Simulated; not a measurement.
**Geometry relaxation of MgSi$_{32}$C$_{32}$ (charge +2) (part 1 of 2)**

- system: MgSi$_{32}$C$_{32}$ (defect cell, 65 atoms in the cell, total charge +2)
- method: DFT, PBEsol, PAW, plane waves

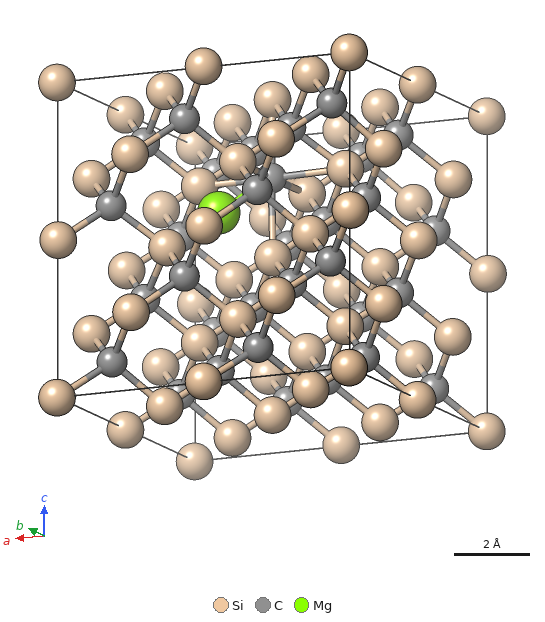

Fig. 1: The starting structure (ball-and-stick view of the cell of the calculation, seen at an oblique angle). An atom can appear more than once, as a periodic image.

**Results in brief**

| quantity | value |
| --- | --- |
| outcome | converged |
| electrons treated | 264 |
| free energy | −29722.7844 eV |
| Fermi energy | 11.236 eV |
| largest force (length of the vector) at the end | 0.032 eV/Å |
| hardware | 1 × NVIDIA H100 80GB HBM3, 4 threads of AMD EPYC, 45 GiB of memory available, shared host |
| wall time | 43 s (CPU time 58 s) |
| peak memory | 1.4 GiB |

The cell is charged and computed with a neutralising background, so its energy and pressure depend on the cell and aren't those of a real crystal. The k-point mesh is coarse for a cell of this size, so the results may not be converged.

**The input**
```yaml
crystal:
  lattice:
    - [8.713706, 0.000000, 0.000000]
    - [0.000000, 8.713706, 0.000000]
    - [0.000000, 0.000000, 8.713706]
  atoms:
    - { symbol: Si, position: [0.001049, 0.002125, 0.998964] }
    - { symbol: Si, position: [0.000326, 0.994400, 0.500435] }
    - { symbol: Si, position: [0.002564, 0.501443, 0.998138] }
    - { symbol: Si, position: [0.998709, 0.500938, 0.503741] }
    - { symbol: Si, position: [0.498814, 0.003121, 0.002425] }
    - { symbol: Si, position: [0.499323, 0.998199, 0.497143] }
    - { symbol: Si, position: [0.499936, 0.499468, 0.997895] }
    - { symbol: Si, position: [0.501165, 0.493453, 0.498156] }
    - { symbol: Si, position: [0.248912, 0.251082, 0.000586] }
    - { symbol: Si, position: [0.248953, 0.249288, 0.494665] }
    - { symbol: Si, position: [0.251806, 0.749538, 0.004755] }
    - { symbol: Si, position: [0.252339, 0.750953, 0.498173] }
    - { symbol: Si, position: [0.753530, 0.252053, 0.999468] }
    - { symbol: Si, position: [0.749669, 0.247636, 0.501886] }
    - { symbol: Si, position: [0.751067, 0.749530, 0.998811] }
    - { symbol: Si, position: [0.743538, 0.748900, 0.502057] }
    - { symbol: Si, position: [0.249253, 0.001492, 0.252285] }
    - { symbol: Si, position: [0.252231, 0.999908, 0.749257] }
    - { symbol: Si, position: [0.251538, 0.498377, 0.256099] }
    - { symbol: Si, position: [0.250139, 0.500276, 0.755386] }
    - { symbol: Si, position: [0.748729, 0.999496, 0.246569] }
    - { symbol: Si, position: [0.751753, 0.000284, 0.748158] }
    - { symbol: Si, position: [0.749662, 0.499192, 0.250603] }
    - { symbol: Si, position: [0.748719, 0.500745, 0.747166] }
    - { symbol: Si, position: [0.000452, 0.250138, 0.248541] }
    - { symbol: Si, position: [0.000853, 0.244256, 0.749422] }
    - { symbol: Si, position: [0.001514, 0.750308, 0.252493] }
    - { symbol: Si, position: [0.002414, 0.748606, 0.745055] }
    - { symbol: Si, position: [0.498809, 0.249512, 0.249048] }
    - { symbol: Si, position: [0.498748, 0.251077, 0.750156] }
    - { symbol: Si, position: [0.499312, 0.752379, 0.251213] }
    - { symbol: Si, position: [0.503085, 0.745254, 0.751876] }
    - { symbol: C, position: [0.124168, 0.125623, 0.121344] }
    - { symbol: C, position: [0.122402, 0.120128, 0.623204] }
    - { symbol: C, position: [0.127509, 0.621507, 0.120987] }
    - { symbol: C, position: [0.123030, 0.623101, 0.626590] }
    - { symbol: C, position: [0.625373, 0.125794, 0.128219] }
    - { symbol: C, position: [0.620454, 0.128073, 0.621122] }
    - { symbol: C, position: [0.624446, 0.621983, 0.125957] }
    - { symbol: C, position: [0.373969, 0.373022, 0.123171] }
    - { symbol: C, position: [0.377299, 0.376060, 0.623972] }
    - { symbol: C, position: [0.372145, 0.875610, 0.123802] }
    - { symbol: C, position: [0.374207, 0.877395, 0.624300] }
    - { symbol: C, position: [0.876640, 0.373101, 0.124910] }
    - { symbol: C, position: [0.875902, 0.372311, 0.624302] }
    - { symbol: C, position: [0.872259, 0.875531, 0.125329] }
    - { symbol: C, position: [0.878195, 0.869611, 0.623106] }
    - { symbol: C, position: [0.370603, 0.126672, 0.371970] }
    - { symbol: C, position: [0.372351, 0.127490, 0.878009] }
    - { symbol: C, position: [0.376440, 0.622371, 0.378702] }
    - { symbol: C, position: [0.379094, 0.623431, 0.873301] }
    - { symbol: C, position: [0.872340, 0.125766, 0.371571] }
    - { symbol: C, position: [0.870286, 0.126135, 0.874856] }
    - { symbol: C, position: [0.878379, 0.624340, 0.376064] }
    - { symbol: C, position: [0.879773, 0.622282, 0.873169] }
    - { symbol: C, position: [0.127549, 0.374185, 0.375659] }
    - { symbol: C, position: [0.128005, 0.376173, 0.875323] }
    - { symbol: C, position: [0.124630, 0.875485, 0.373996] }
    - { symbol: C, position: [0.120708, 0.873955, 0.875880] }
    - { symbol: C, position: [0.622085, 0.376970, 0.374383] }
    - { symbol: C, position: [0.622854, 0.376001, 0.871242] }
    - { symbol: C, position: [0.625135, 0.874856, 0.374381] }
    - { symbol: C, position: [0.624443, 0.875362, 0.873855] }
    - { symbol: C, position: [0.504798, 0.498036, 0.750198] }
    - { symbol: Mg, position: [0.626495, 0.622017, 0.626991] }
  symmetry: { detect: false }
kpoints:
  mp_grid: { grid: [1, 1, 1], shift: [0.25, 0.25, 0.25] }
hamiltonian:
  xc: pbesol
total_charge: 2
scf:
  occupations: { method: fermi_dirac, width: 0.01 }
relax:
  f_tol: 0.03
  max_steps: 80
  escape_saddle: false
  adjacent_minimum: "off"
output:
  forces: true
  eigenvalues: true
  populations: true
  charged_corrections: { epsilon: 9.7 }
```

Run as:
```bash
dft run in.yaml --threads 4 --pin off --max-ram 42750MiB --runs-dir r --events-out ev --progress --plain --backend cuda --devices 0, --max-vram 37GiB
```

**Log**
```
Pseudopotentials: kind: paw
Functional definition: PBEsol
  exchange = pbesol_x
  correlation = pbesol_c
Crystal: 65 atoms, lattice volume = 661.620 Å³
Basis set: ecut = 420 eV, 13037 PW (Γ), exchange–correlation on 120×120×120 points (8 copies of the dense FFT grid, shifted against one another)
Bands: 197, of which v1, the nominal top of the filled ones, is band 132 counted from 1 (131 counted from 0)
Symmetry: 1 space group operations
k-points: 1
Non-local potential: Si, projectors of the file, l = 0: 2, l = 1: 2, l = 2: 2
Non-local potential: C, projectors of the file, l = 0: 2, l = 1: 2, l = 2: 1
Non-local potential: Mg, projectors of the file, l = 0: 3, l = 1: 2, l = 2: 1
PAW form: soft (Blöchl's): semilocal exchange-correlation on the pseudo side does not see the compensation charge
PAW frozen core: Si, regenerated for the run's functional, and the local potential with it (the file was generated under x = pbe(κ = 0.804, μ = 0.2195149727645171), c = pbe(β = 0.06672455060314922))
PAW frozen core: C, regenerated for the run's functional, and the local potential with it (the file was generated under x = pbe(κ = 0.804, μ = 0.2195149727645171), c = pbe(β = 0.06672455060314922))
PAW frozen core: Mg, regenerated for the run's functional, and the local potential with it (the file was generated under x = pbe(κ = 0.804, μ = 0.2195149727645171), c = pbe(β = 0.06672455060314922))
PAW one-centre angular grid: Si, 110 points (default); XC on 64 Gauss nodes
PAW one-centre angular grid: C, 110 points (default); XC on 64 Gauss nodes
PAW one-centre angular grid: Mg, 110 points (default); XC on 64 Gauss nodes
Initial density: superposition of atomic densities (neutral atoms scaled as one to the charged cell's electrons: chi_scale 0, normalization atom), corrected by the library's trained network
Initial wavefunctions: pseudopotential atomic-orbital guess
Functional: x = pbesol(κ = 0.804, μ = 0.12345679012345678), c = pbesol(β = 0.046)
SCF iter   1: F=—  HF=-29704.984463 eV  |F-HF|=—  |Δ(HF+E_count)|=         —  Δρ=1.23e-2  dr2=1.31e0  ethr=1.77e-3  ⟨swp⟩=6.0  Hψ=901  notcnv=0  defer=29
preconditioner: auto → Resta (q_TF=auto, 2.341 Å⁻¹)  ε∞=4.9  [insulator: Δε(μ)=0.353 eV  Ē_g=11.649 eV  σ=0.010 eV  W_gap=1.00  n_scr=146 (ndim 8)  ℏωp=23.1 eV  f_vac=0.000  D(μ)=0.00/eV (n_scr^D=0)  ε∞_Penn≈4.9]
SCF iter   2: F=—  HF=-29704.685142 eV  |F-HF|=—  |Δ(HF+E_count)|=   2.99e-1  Δρ=5.76e-3  dr2=3.12e-1  ethr=4.98e-4  ⟨swp⟩=2.0  Hψ=234  notcnv=0  defer=58
SCF iter   3: F=—  HF=-29704.600836 eV  |F-HF|=—  |Δ(HF+E_count)|=   8.43e-2  Δρ=1.57e-3  dr2=2.19e-2  ethr=1.18e-4  ⟨swp⟩=3.0  Hψ=280  notcnv=0  defer=58
SCF iter   4: F=—  HF=-29704.605809 eV  |F-HF|=—  |Δ(HF+E_count)|=   4.97e-3  Δρ=2.61e-3  dr2=6.78e-2  ethr=8.31e-6  ⟨swp⟩=3.0  Hψ=338  notcnv=0  defer=58
SCF iter   5: F=—  HF=-29704.598577 eV  |F-HF|=—  |Δ(HF+E_count)|=   7.23e-3  Δρ=5.36e-4  dr2=3.06e-3  ethr=8.31e-6  ⟨swp⟩=2.0  Hψ=242  notcnv=0  defer=58
SCF iter   6: F=—  HF=-29704.598175 eV  |F-HF|=—  |Δ(HF+E_count)|=   4.02e-4  Δρ=2.34e-4  dr2=5.41e-4  ethr=1.16e-6  ⟨swp⟩=2.0  Hψ=141  notcnv=0  defer=58
SCF iter   7: F=—  HF=-29704.598148 eV  |F-HF|=—  |Δ(HF+E_count)|=   2.66e-5  Δρ=1.30e-4  dr2=1.61e-4  ethr=2.05e-7  ⟨swp⟩=2.0  Hψ=141  notcnv=0  defer=58
SCF iter   8: F=-29704.598130 eV  HF=-29704.598135 eV  |F-HF|=5.52e-6  |Δ(HF+E_count)|=   1.26e-5  Δρ=2.55e-5  dr2=6.87e-6  ethr=8.52e-9  ⟨swp⟩=12.0  Hψ=1091  notcnv=0
SCF 1 converged in 8 iterations: F = -29704.598130 eV  dr2 = 6.87e-6
  greatest PAW one-centre occupation: 1.006 electrons in one spin orbital (limit 2), on the Mg atom at site 64 (counted from 0), in its partial waves of l = 1
relax step   1: F+E_penalty+E_count = -29704.59812993 eV  Δ(F+E_penalty+E_count) = +0.000e0 eV  max|allowed force component| = 8.684e0 eV/Å  Δτ_max = 0.0000 Å  (8 SCF iters, dr2 threshold 2.25e-5 eV, accepted)
Initial density: handed on by an earlier stage of this run
Initial wavefunctions: those handed on with the density
iter 1 solved again at ethr=6.57e-4 eV; its pass at ethr=3.10e-3 eV (dr2=1.73e0 eV) is discarded
SCF iter   1: F=—  HF=-29711.885146 eV  |F-HF|=—  |Δ(HF+E_count)|=         —  Δρ=1.14e-2  dr2=1.68e0  ethr=6.57e-4  ⟨swp⟩=1.0  Hψ=706  notcnv=0  defer=52
preconditioner: auto → Resta (q_TF=auto, 2.341 Å⁻¹)  ε∞=4.9  [insulator: Δε(μ)=0.133 eV  Ē_g=11.706 eV  σ=0.010 eV  W_gap=1.00  n_scr=146 (ndim 8)  ℏωp=23.1 eV  f_vac=0.000  D(μ)=0.51/eV (n_scr^D=0)  ε∞_Penn≈4.9]
SCF iter   2: F=—  HF=-29711.699088 eV  |F-HF|=—  |Δ(HF+E_count)|=   1.86e-1  Δρ=5.90e-3  dr2=2.50e-1  ethr=6.37e-4  ⟨swp⟩=2.0  Hψ=155  notcnv=0  defer=53
SCF iter   3: F=—  HF=-29711.661810 eV  |F-HF|=—  |Δ(HF+E_count)|=   3.73e-2  Δρ=2.42e-3  dr2=4.37e-2  ethr=9.47e-5  ⟨swp⟩=2.0  Hψ=154  notcnv=0  defer=55
SCF iter   4: F=—  HF=-29711.654058 eV  |F-HF|=—  |Δ(HF+E_count)|=   7.75e-3  Δρ=6.97e-4  dr2=5.07e-3  ethr=1.65e-5  ⟨swp⟩=3.0  Hψ=309  notcnv=0  defer=55
SCF iter   5: F=—  HF=-29711.653383 eV  |F-HF|=—  |Δ(HF+E_count)|=   6.74e-4  Δρ=2.36e-4  dr2=5.36e-4  ethr=1.92e-6  ⟨swp⟩=2.0  Hψ=145  notcnv=0  defer=55
SCF iter   6: F=—  HF=-29711.653269 eV  |F-HF|=—  |Δ(HF+E_count)|=   1.14e-4  Δρ=5.42e-5  dr2=3.14e-5  ethr=2.03e-7  ⟨swp⟩=2.0  Hψ=239  notcnv=0  defer=55
SCF iter   7: F=-29711.653263 eV  HF=-29711.653264 eV  |F-HF|=1.22e-6  |Δ(HF+E_count)|=   4.54e-6  Δρ=1.49e-5  dr2=1.93e-6  ethr=1.19e-8  ⟨swp⟩=12.0  Hψ=1011  notcnv=0
SCF 2 converged in 7 iterations: F = -29711.653263 eV  dr2 = 1.93e-6
  greatest PAW one-centre occupation: 1.003 electrons in one spin orbital (limit 2), on the Mg atom at site 64 (counted from 0), in its partial waves of l = 1
relax step   2: F+E_penalty+E_count = -29711.65326317 eV  Δ(F+E_penalty+E_count) = -7.055e0 eV  max|allowed force component| = 4.354e0 eV/Å  Δτ_max = 0.1948 Å  (7 SCF iters, dr2 threshold 1.00e-4 eV, accepted)
preconditioner: auto → Resta (q_TF=auto, 2.341 Å⁻¹)  ε∞=4.9  [insulator: Δε(μ)=0.282 eV  Ē_g=11.727 eV  σ=0.010 eV  W_gap=1.00  n_scr=146 (ndim 8)  ℏωp=23.1 eV  f_vac=0.000  D(μ)=0.00/eV (n_scr^D=0)  ε∞_Penn≈4.9]
relax step   3: F+E_penalty+E_count = -29715.76813834 eV  Δ(F+E_penalty+E_count) = -4.115e0 eV  max|allowed force component| = 4.264e0 eV/Å  Δτ_max = 0.1949 Å  (6 SCF iters, dr2 threshold 1.00e-4 eV, accepted)
preconditioner: auto → Resta (q_TF=auto, 2.341 Å⁻¹)  ε∞=4.9  [insulator: Δε(μ)=0.576 eV  Ē_g=11.739 eV  σ=0.010 eV  W_gap=1.00  n_scr=146 (ndim 8)  ℏωp=23.1 eV  f_vac=0.000  D(μ)=0.00/eV (n_scr^D=0)  ε∞_Penn≈4.9]
relax step   4: F+E_penalty+E_count = -29717.91419787 eV  Δ(F+E_penalty+E_count) = -2.146e0 eV  max|allowed force component| = 4.369e0 eV/Å  Δτ_max = 0.1957 Å  (6 SCF iters, dr2 threshold 1.00e-4 eV, accepted)
preconditioner: auto → Resta (q_TF=auto, 2.341 Å⁻¹)  ε∞=4.9  [insulator: Δε(μ)=0.780 eV  Ē_g=11.756 eV  σ=0.010 eV  W_gap=1.00  n_scr=146 (ndim 8)  ℏωp=23.1 eV  f_vac=0.000  D(μ)=0.00/eV (n_scr^D=0)  ε∞_Penn≈4.9]
relax step   5: F+E_penalty+E_count = -29719.31351798 eV  Δ(F+E_penalty+E_count) = -1.399e0 eV  max|allowed force component| = 3.126e0 eV/Å  Δτ_max = 0.1940 Å  (6 SCF iters, dr2 threshold 1.00e-4 eV, accepted)
preconditioner: auto → Resta (q_TF=auto, 2.341 Å⁻¹)  ε∞=4.8  [insulator: Δε(μ)=0.947 eV  Ē_g=11.776 eV  σ=0.010 eV  W_gap=1.00  n_scr=146 (ndim 8)  ℏωp=23.1 eV  f_vac=0.000  D(μ)=0.00/eV (n_scr^D=0)  ε∞_Penn≈4.8]
relax step   6: F+E_penalty+E_count = -29720.32557281 eV  Δ(F+E_penalty+E_count) = -1.012e0 eV  max|allowed force component| = 2.273e0 eV/Å  Δτ_max = 0.1934 Å  (6 SCF iters, dr2 threshold 1.00e-4 eV, accepted)
preconditioner: auto → Resta (q_TF=auto, 2.341 Å⁻¹)  ε∞=4.8  [insulator: Δε(μ)=1.128 eV  Ē_g=11.774 eV  σ=0.010 eV  W_gap=1.00  n_scr=146 (ndim 8)  ℏωp=23.1 eV  f_vac=0.000  D(μ)=0.00/eV (n_scr^D=0)  ε∞_Penn≈4.8]
relax step   7: F+E_penalty+E_count = -29721.32599393 eV  Δ(F+E_penalty+E_count) = -1.000e0 eV  max|allowed force component| = 1.877e0 eV/Å  Δτ_max = 0.2000 Å  (6 SCF iters, dr2 threshold 1.00e-4 eV, accepted)
preconditioner: auto → Resta (q_TF=auto, 2.341 Å⁻¹)  ε∞=4.9  [insulator: Δε(μ)=1.206 eV  Ē_g=11.763 eV  σ=0.010 eV  W_gap=1.00  n_scr=146 (ndim 8)  ℏωp=23.1 eV  f_vac=0.000  D(μ)=0.00/eV (n_scr^D=0)  ε∞_Penn≈4.9]
relax step   8: F+E_penalty+E_count = -29722.00743936 eV  Δ(F+E_penalty+E_count) = -6.814e-1 eV  max|allowed force component| = 9.693e-1 eV/Å  Δτ_max = 0.1951 Å  (5 SCF iters, dr2 threshold 1.00e-4 eV, accepted)
preconditioner: auto → Resta (q_TF=auto, 2.341 Å⁻¹)  ε∞=4.9  [insulator: Δε(μ)=0.881 eV  Ē_g=11.771 eV  σ=0.010 eV  W_gap=1.00  n_scr=146 (ndim 8)  ℏωp=23.1 eV  f_vac=0.000  D(μ)=0.00/eV (n_scr^D=0)  ε∞_Penn≈4.9]
relax step   9: F+E_penalty+E_count = -29722.16417966 eV  Δ(F+E_penalty+E_count) = -1.567e-1 eV  max|allowed force component| = 7.729e-1 eV/Å  Δτ_max = 0.2000 Å  (5 SCF iters, dr2 threshold 1.00e-4 eV, accepted)
preconditioner: auto → Resta (q_TF=auto, 2.341 Å⁻¹)  ε∞=4.8  [insulator: Δε(μ)=0.835 eV  Ē_g=11.776 eV  σ=0.010 eV  W_gap=1.00  n_scr=146 (ndim 8)  ℏωp=23.1 eV  f_vac=0.000  D(μ)=0.00/eV (n_scr^D=0)  ε∞_Penn≈4.8]
relax step  10: F+E_penalty+E_count = -29722.24158946 eV  Δ(F+E_penalty+E_count) = -7.741e-2 eV  max|allowed force component| = 4.199e-1 eV/Å  Δτ_max = 0.0450 Å  (5 SCF iters, dr2 threshold 1.00e-4 eV, accepted)
preconditioner: auto → Resta (q_TF=auto, 2.341 Å⁻¹)  ε∞=4.8  [insulator: Δε(μ)=0.858 eV  Ē_g=11.775 eV  σ=0.010 eV  W_gap=1.00  n_scr=146 (ndim 8)  ℏωp=23.1 eV  f_vac=0.000  D(μ)=0.00/eV (n_scr^D=0)  ε∞_Penn≈4.8]
relax step  11: F+E_penalty+E_count = -29722.31381742 eV  Δ(F+E_penalty+E_count) = -7.223e-2 eV  max|allowed force component| = 4.471e-1 eV/Å  Δτ_max = 0.2000 Å  (5 SCF iters, dr2 threshold 5.20e-5 eV, accepted)
preconditioner: auto → Resta (q_TF=auto, 2.341 Å⁻¹)  ε∞=4.8  [insulator: Δε(μ)=0.844 eV  Ē_g=11.779 eV  σ=0.010 eV  W_gap=1.00  n_scr=146 (ndim 8)  ℏωp=23.1 eV  f_vac=0.000  D(μ)=0.00/eV (n_scr^D=0)  ε∞_Penn≈4.8]
relax step  12: F+E_penalty+E_count = -29722.41009658 eV  Δ(F+E_penalty+E_count) = -9.628e-2 eV  max|allowed force component| = 3.291e-1 eV/Å  Δτ_max = 0.1960 Å  (5 SCF iters, dr2 threshold 5.90e-5 eV, accepted)
preconditioner: auto → Resta (q_TF=auto, 2.341 Å⁻¹)  ε∞=4.8  [insulator: Δε(μ)=0.810 eV  Ē_g=11.783 eV  σ=0.010 eV  W_gap=1.00  n_scr=146 (ndim 8)  ℏωp=23.1 eV  f_vac=0.000  D(μ)=0.00/eV (n_scr^D=0)  ε∞_Penn≈4.8]
relax step  13: F+E_penalty+E_count = -29722.50789570 eV  Δ(F+E_penalty+E_count) = -9.780e-2 eV  max|allowed force component| = 3.929e-1 eV/Å  Δτ_max = 0.1955 Å  (5 SCF iters, dr2 threshold 5.87e-5 eV, accepted)
preconditioner: auto → Resta (q_TF=auto, 2.341 Å⁻¹)  ε∞=4.8  [insulator: Δε(μ)=0.767 eV  Ē_g=11.785 eV  σ=0.010 eV  W_gap=1.00  n_scr=146 (ndim 8)  ℏωp=23.1 eV  f_vac=0.000  D(μ)=0.00/eV (n_scr^D=0)  ε∞_Penn≈4.8]
relax step  14: F+E_penalty+E_count = -29722.63331648 eV  Δ(F+E_penalty+E_count) = -1.254e-1 eV  max|allowed force component| = 4.606e-1 eV/Å  Δτ_max = 0.1953 Å  (5 SCF iters, dr2 threshold 8.37e-5 eV, accepted)
preconditioner: auto → Resta (q_TF=auto, 2.341 Å⁻¹)  ε∞=4.8  [insulator: Δε(μ)=0.736 eV  Ē_g=11.789 eV  σ=0.010 eV  W_gap=1.00  n_scr=146 (ndim 8)  ℏωp=23.1 eV  f_vac=0.000  D(μ)=0.00/eV (n_scr^D=0)  ε∞_Penn≈4.8]
relax step  15: F+E_penalty+E_count = -29722.74712581 eV  Δ(F+E_penalty+E_count) = -1.138e-1 eV  max|allowed force component| = 2.997e-1 eV/Å  Δτ_max = 0.1953 Å  (5 SCF iters, dr2 threshold 1.00e-4 eV, accepted)
preconditioner: auto → Resta (q_TF=auto, 2.341 Å⁻¹)  ε∞=4.8  [insulator: Δε(μ)=0.676 eV  Ē_g=11.786 eV  σ=0.010 eV  W_gap=1.00  n_scr=146 (ndim 8)  ℏωp=23.1 eV  f_vac=0.000  D(μ)=0.00/eV (n_scr^D=0)  ε∞_Penn≈4.8]
relax step  16: F+E_penalty+E_count = -29722.76609742 eV  Δ(F+E_penalty+E_count) = -1.897e-2 eV  max|allowed force component| = 2.366e-1 eV/Å  Δτ_max = 0.0457 Å  (4 SCF iters, dr2 threshold 3.80e-5 eV, accepted)
preconditioner: auto → Resta (q_TF=auto, 2.341 Å⁻¹)  ε∞=4.8  [insulator: Δε(μ)=0.647 eV  Ē_g=11.788 eV  σ=0.010 eV  W_gap=1.00  n_scr=146 (ndim 8)  ℏωp=23.1 eV  f_vac=0.000  D(μ)=0.00/eV (n_scr^D=0)  ε∞_Penn≈4.8]
relax step  17: F+E_penalty+E_count = -29722.74117967 eV  Δ(F+E_penalty+E_count) = +2.492e-2 eV  max|allowed force component| = 4.347e-1 eV/Å  Δτ_max = 0.1234 Å  (5 SCF iters, dr2 threshold 2.37e-5 eV, rejected (line search))
preconditioner: auto → Resta (q_TF=auto, 2.341 Å⁻¹)  ε∞=4.8  [insulator: Δε(μ)=0.700 eV  Ē_g=11.797 eV  σ=0.010 eV  W_gap=1.00  n_scr=146 (ndim 8)  ℏωp=23.1 eV  f_vac=0.000  D(μ)=0.00/eV (n_scr^D=0)  ε∞_Penn≈4.8]
SCF iter   3: F=—  HF=-29722.775174 eV  |F-HF|=—  |Δ(HF+E_count)|=   6.16e-3  Δρ=4.80e-4  dr2=1.19e-3  ethr=7.01e-6  ⟨swp⟩=3.0  Hψ=273  notcnv=0  defer=61
SCF iter   4: F=—  HF=-29722.773994 eV  |F-HF|=—  |Δ(HF+E_count)|=   1.18e-3  Δρ=1.07e-4  dr2=5.67e-5  ethr=4.51e-7  ⟨swp⟩=2.0  Hψ=267  notcnv=0  defer=61
SCF iter   5: F=—  HF=-29722.775214 eV  |F-HF|=—  |Δ(HF+E_count)|=   1.22e-3  Δρ=2.46e-5  dr2=4.85e-6  ethr=2.15e-8  ⟨swp⟩=2.0  Hψ=267  notcnv=0  defer=61
SCF iter   6: F=—  HF=-29722.775214 eV  |F-HF|=—  |Δ(HF+E_count)|=   3.06e-7  Δρ=7.21e-6  dr2=3.46e-7  ethr=1.84e-9  ⟨swp⟩=2.0  Hψ=265  notcnv=0  defer=61
SCF iter   7: F=-29722.775214 eV  HF=-29722.775214 eV  |F-HF|=8.73e-9  |Δ(HF+E_count)|=   6.26e-9  Δρ=1.93e-6  dr2=2.65e-8  ethr=3.79e-11  ⟨swp⟩=15.0  Hψ=1147  notcnv=0
SCF 18 converged in 7 iterations: F = -29722.775214 eV  dr2 = 2.65e-8
  greatest PAW one-centre occupation: 1.000 electrons in one spin orbital (limit 2), on the Mg atom at site 64 (counted from 0), in its partial waves of l = 1
relax step  18: F+E_penalty+E_count = -29722.77521360 eV  Δ(F+E_penalty+E_count) = -9.116e-3 eV  max|allowed force component| = 2.003e-1 eV/Å  Δτ_max = 0.0598 Å  (7 SCF iters, accepted)
```
